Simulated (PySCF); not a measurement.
# quartet CHS: levels of theory compared

We compute a comparison of 6 runs (UHF/STO-3G, U-revPBE/cc-pVTZ, UB2PLYP/cc-pVTZ, UCAM-B3LYP/cc-pVTZ, UM06-L/cc-pVTZ, UTPSS/cc-pVTZ) of quartet CHS. 

The results are computed with PySCF 2.14.0.

3 further runs of the same task are left out: 3 set aside as unsound or not needed.

**1. The molecule**

The species is CHS (3 atoms), meant as a quartet with charge 0. As SMILES of the parent species, `[CH]=S`. The shape is that of a GFN2-xTB optimisation. That shape belongs to the parent species and isn't relaxed for this state.

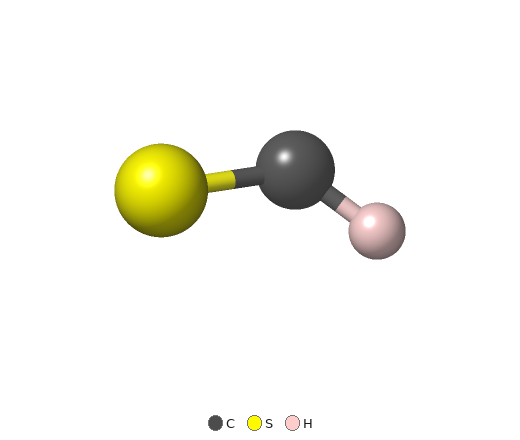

The structure, seen from a chosen angle (carbon dark grey, sulfur yellow, hydrogen pink).

**2. A single-point energy at UHF/STO-3G (run 1)**

Contents of input.py:

```python
from pyscf import gto, scf

system = gto.M(
    atom='''
C     -0.307137     0.697838    -0.086738
S      2.137696    -0.440911     1.123367
H     -1.830559    -0.256927    -1.036628
''',
    verbose=4,
    charge=0,
    spin=3,
    max_memory=1860,
    unit='bohr',
    basis='sto-3g',
)

myscf = scf.UHF(system)
myscf.conv_tol = 1e-10
myscf.kernel()
if not myscf.converged:
    myscf = myscf.newton().run(myscf.mo_coeff, myscf.mo_occ)

etot = myscf.e_tot
print('E = %.10f Eh' % etot)
```

Run with:

```console
$ OMP_NUM_THREADS=1 python input.py
```

The log of the run:

```text
PySCF version 2.14.0

[... 38 lines left out ...]
WARN: HOMO 0.0730566870982421 >= LUMO -0.303808403078308
[... 50 lines left out ...]
converged SCF energy = -430.979587377819  <S^2> = 3.7602809  2S+1 = 4.0051371
E = -430.9795873778 Eh
```

Wall time 0.52 s (1 thread of Arm Neoverse V2, shared host); peak memory 0.098 GiB.

**3. The energy at U-revPBE/cc-pVTZ (run 2)**

Contents of geometry.xyz:

```xyz
3

C     -0.162530     0.369280    -0.045900
S      1.131220    -0.233320     0.594460
H     -0.968690    -0.135960    -0.548560
```

Contents of run.py:

```python
from pyscf import gto, dft

mol = gto.M(
    atom='geometry.xyz',
    max_memory=1860,
    basis='cc-pvtz',
    verbose=3,
    spin=3,
)

mf = dft.UKS(mol)
mf.xc = 'revpbe'
mf.grids.level = 5
mf.conv_tol = 1e-10
mf.kernel()
if not mf.converged:
    mf = mf.newton().run(mf.mo_coeff, mf.mo_occ)

e_tot = mf.e_tot
print('E(%s) = %.9f' % ('REVPBE', e_tot))
```

Run with:

```console
$ OMP_NUM_THREADS=1 python run.py
```

The log of the run:

```text
WARN: HOMO -0.144179119315778 >= LUMO -0.330932487776105

WARN: HOMO -0.101217630336471 >= LUMO -0.253269206173082

WARN: HOMO -0.139103718234496 >= LUMO -0.257869607196138

WARN: HOMO -0.142756182014709 >= LUMO -0.257802852019616

WARN: HOMO -0.140400041108764 >= LUMO -0.25381605764993

WARN: HOMO -0.140965000931978 >= LUMO -0.254232611859312

WARN: HOMO -0.14097583087805 >= LUMO -0.254128437070989

WARN: HOMO -0.140974223557606 >= LUMO -0.254113189049045

WARN: HOMO -0.140984656153298 >= LUMO -0.254127821850261

WARN: HOMO -0.140983052048533 >= LUMO -0.254123280554843

WARN: HOMO -0.140981967519091 >= LUMO -0.254123163876381

WARN: HOMO -0.140982596926705 >= LUMO -0.25412354464061

converged SCF energy = -436.62767156168  <S^2> = 3.7577881  2S+1 = 4.0038922
E(REVPBE) = -436.627671562
```

Wall time 9 s (1 thread of Arm Neoverse V2, shared host); peak memory 0.38 GiB.

Runs 3 to 5 aren't shown in full; the table further down has their settings and results.

**4. The energy at UTPSS/cc-pVTZ (run 6)**

Contents of run.py:

```python
from pyscf import gto, dft

molecule = gto.Mole()
molecule.atom = '''
C       -0.162530       0.369280      -0.045900
S        1.131220      -0.233320       0.594460
H       -0.968690      -0.135960      -0.548560
'''
molecule.verbose = 4
molecule.max_memory = 1860
molecule.basis = 'cc-pvtz'
molecule.charge = 0
molecule.spin = 3
molecule.build()

mf = dft.UKS(molecule)
mf.xc = 'tpss'
mf.conv_tol = 1e-10
mf.grids.level = 5
mf.kernel()
if not mf.converged:
    mf = mf.newton().run(mf.mo_coeff, mf.mo_occ)

etot = mf.e_tot
print(f'total energy: {etot:.8f} hartree')
```

Run with:

```console
$ OMP_NUM_THREADS=1 python run.py
```

The log of the run:

```text
PySCF version 2.14.0

[... 59 lines left out ...]
[... the frontier-level lines of each cycle are left out ...]
[... 11 lines left out ...]
[... 11 lines left out ...]
[... 11 lines left out ...]
[... 11 lines left out ...]
[... 1 line left out ...]
cycle= 10 E= -436.742753355127  delta_E= -1.4e-09  |g|= 9.93e-06  |ddm|= 4.85e-05


cycle= 11 E= -436.742753355214  delta_E= -8.71e-11  |g|= 1.63e-06  |ddm|= 1.63e-05


Extra cycle  E= -436.742753355214  delta_E= -3.41e-13  |g|= 1.28e-06  |ddm|= 3.08e-06
converged SCF energy = -436.742753355214  <S^2> = 3.7598451  2S+1 = 4.0049195
total energy: -436.74275336 hartree
```

It took 22 s on 1 thread of Arm Neoverse V2, shared host; peak memory 0.41 GiB.

**5. Overview of the runs**

```csv
run,level,integration grid,frozen core orbitals,energy (Eh),dipole moment (D),HOMO energy (eV),⟨S²⟩,wall time
1,UHF/STO-3G,–,–,-430.979587,0.12,-5.60,3.760,0.52 s
2,U-revPBE/cc-pVTZ,5,–,-436.627672,0.42,-3.84,3.758,9 s
3,UB2PLYP/cc-pVTZ,5,6,-436.545889,0.47,-6.33,3.766,11 s
4,UCAM-B3LYP/cc-pVTZ,5,–,-436.697261,0.45,-6.49,3.760,15 s
5,UM06-L/cc-pVTZ,5,–,-436.699102,0.41,-4.02,3.764,23 s
6,UTPSS/cc-pVTZ,5,–,-436.742753,0.44,-4.00,3.760,22 s
```

**6. Summary of results**

```
                                 quantity          value
                      run 6: total energy  -436.74275 Eh
                     run 6: dipole moment         0.44 D
run 6: HOMO energy (highest over α and β)       -4.00 eV
                              run 6: ⟨S²⟩          3.760
```

In words: The dipole moment (its size) runs from 0.12 D (UHF/STO-3G) to 0.47 D (UB2PLYP/cc-pVTZ). The two ends differ in method and basis. A double hybrid's value is that of its SCF part. Totals of different functionals can't be ranked against each other. In run 1 the basis is minimal, so the values are rough. All runs together took 81 s, the longest 23 s.
